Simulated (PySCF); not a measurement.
C₄H₈B₂SSi (SMILES [SiH3]SC1=CBC=CB1)

```xyz
16

Si    3.2487   -0.2161   -0.1804
S     1.7578    1.3319   -0.4148
C     0.1842    0.5823   -0.1350
C     0.0233   -0.7329    0.1308
B    -1.3769   -1.3248    0.3488
C    -2.6050   -0.3680    0.2298
C    -2.4488    0.9436   -0.0328
B    -1.0387    1.5601   -0.1985
H     4.4731    0.5345   -0.4009
H     3.1606   -0.7476    1.1739
H     3.0401   -1.2399   -1.1968
H     0.9024   -1.3725    0.1795
H    -1.5160   -2.4650    0.5853
H    -3.6121   -0.7571    0.3555
H    -3.3318    1.5725   -0.1099
H    -0.8687    2.7078   -0.3461
```

Geometry: GFN2-xTB.

Computed with PBE0/pcSseg-1, SCF density, gas phase, non-relativistic in PySCF 2.14.0.

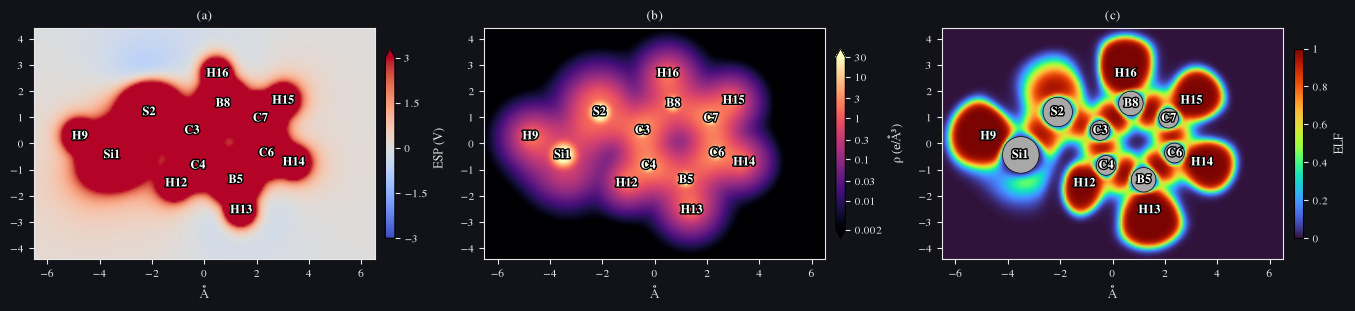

Figure 1. (a) molecular electrostatic potential; (b) electron density; (c) electron localisation function on the plane of atoms C4, B5 and H13. Grey discs cover the atomic cores in the ELF map.

Interpret the plot.

Answer. The section cuts through Si, S, C, B and H sites. C–C (1.35 Å): the density is about 2.2 e/Å³ at the midpoint; the ELF peaks at about 0.95 between the atoms; localised, covalent bonding. C–B (1.54 Å): ρ at the midpoint is about 1.5 e/Å³; the ELF peaks at about 0.95 between the atoms (a covalent bond). C–S (1.77 Å): ρ at the midpoint is about 1.3 e/Å³; the ELF peaks at about 0.90 between the atoms; a shared electron pair. Si–S (2.16 Å): ρ at the midpoint is about 0.82 e/Å³; the ELF peaks at about 0.95 between the atoms, as expected for a shared electron pair. C–H (1.09 Å): the density is about 2 e/Å³ at the midpoint; the ELF climbs to about 1 towards the hydrogen, as it does in any bond to H; a covalent bond by its length. The ELF also peaks beside S2, away from the bonds: lone-pair regions. In this plane, outside the dense part of the molecule, the potential is most negative (−0.7 V) near S2.

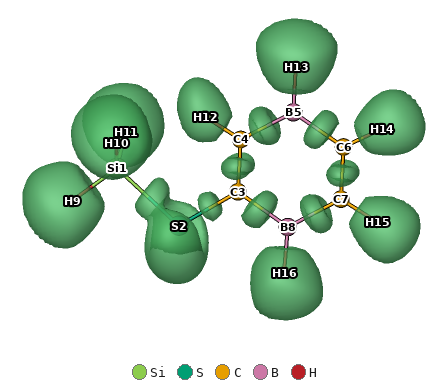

Figure 2. Isosurface of the ELF at 0.8 (green), seen across its widest extent. Core shells and regions of very low density are left out.

What do the ELF domains correspond to?

Answer. At this value the surface marks out four regions between bonded B–C atoms (shared pairs), two regions between bonded C–C atoms (shared pairs), one region between bonded C–S atoms (shared pairs), eight regions around hydrogen nuclei and one region on S in which the atom's valence shell and bonds are merged.

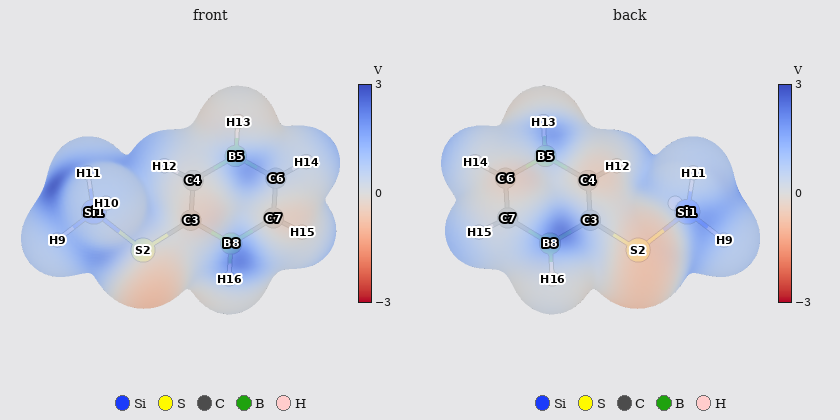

Figure 3. The molecular electrostatic potential painted on the density surface at 0.004 e/bohr³, seen from the front and from behind; the colour scale runs from red (negative) to blue (positive).

Where is the surface potential most negative and most positive?

Answer. The most negative region (about −0.7 V) lies over S2, the most positive (about +2.3 V) over Si1 and B8.

The PBE0/pcSseg-1 NMR shielding run behind this (16 atoms in its input) took 37 s of wall time on one thread of Arm Neoverse V2, with a peak memory of 0.89 GiB. The host was shared with other jobs, which can slow a run.
